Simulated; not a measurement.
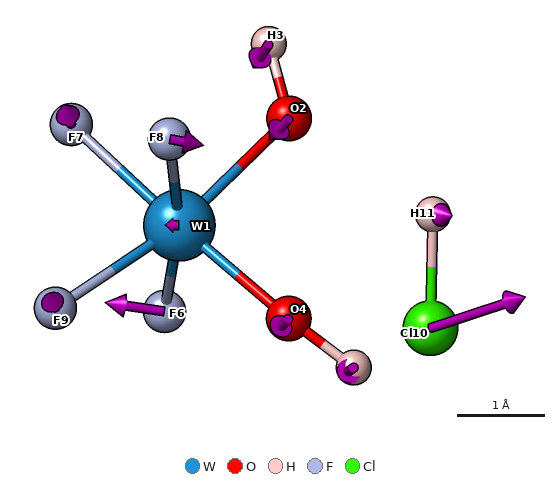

A relaxation of WH$_{3}$O$_{2}$ClF$_{4}$. The starting structure is drawn; purple arrows show the displacements, at their true length. The two geometries are superimposed by the best rigid fit.

A ball-and-stick model, seen at a tilt.

The run was meant to prepare an end point of a later path (reaction) calculation, from a guessed geometry; whether the relaxed structure still is that end point isn't judged here.

These are results of an electronic-structure code, RHF/def2-SVP, not measurements.

Input file:
```yaml
crystal:
  periodic: [false, false, false]
  atoms:
    - { symbol: W, position_ang: [-0.095894, -0.194259, -0.066174] }
    - { symbol: O, position_ang: [-0.131642, -0.037889, 1.831442] }
    - { symbol: H, position_ang: [-0.925413, -0.100377, 2.348165] }
    - { symbol: O, position_ang: [1.689037, -0.349988, -0.138759] }
    - { symbol: H, position_ang: [2.622306, -0.217574, -0.048293] }
    - { symbol: F, position_ang: [-0.070291, 1.612981, -0.392102] }
    - { symbol: F, position_ang: [-1.940869, -0.023882, 0.091734] }
    - { symbol: F, position_ang: [-0.328429, -2.021776, 0.062313] }
    - { symbol: F, position_ang: [-0.363993, -0.429151, -1.876297] }
    - { symbol: Cl, position_ang: [2.212601, 2.006673, 1.642212] }
    - { symbol: H, position_ang: [1.477187, 1.321141, 2.49756] }
basis:
  gaussian: { orbitals: def2-SVP }
hamiltonian:
  xc: hf
relax:
  f_tol: 0.03
  max_steps: 50
```

Launched with:
```bash
dft run input.yaml --threads 4 --pin off --max-ram 5120MiB --backend cpu --events-out ev --progress --plain --runs-dir out
```

> Which element moves most?

Chlorine: up to 1.36 Å, against 0.71 Å for fluorine.

> What did the optimiser do to the structure, and how much energy did it gain?

The atom that moves furthest after the best rigid fit is Cl10 (1.36 Å). By element the largest moves are Cl 1.36 Å, F 0.71 Å, H 0.61 Å, O 0.49 Å, W 0.17 Å. Near-neighbour distances that change, for instance: Cl10–H11 1.320 → 1.278 Å, W1–O2 1.904 → 1.872 Å, W1–F6 1.837 → 1.845 Å. Among the angles between lasting bonds that change: W1–O4–H5 164.8° → 159.8°, O2–W1–O4 93.8° → 90.2°, O4–W1–F7 177.4° → 174.1°. Over 15 geometry steps the energy falls by 34.7 kJ/mol. The largest force component goes from 1.4 to 0.02 eV/Å. The run took 35 s on 4 threads of Arm Neoverse V2, with other jobs on the host, peak memory 0.45 GiB.

Limits of the set-up: the start holds two separate molecules, 2.2 Å apart at their closest, whose relative position is a soft coordinate and is computed without a dispersion correction; Hartree-Fock leaves out electron correlation.
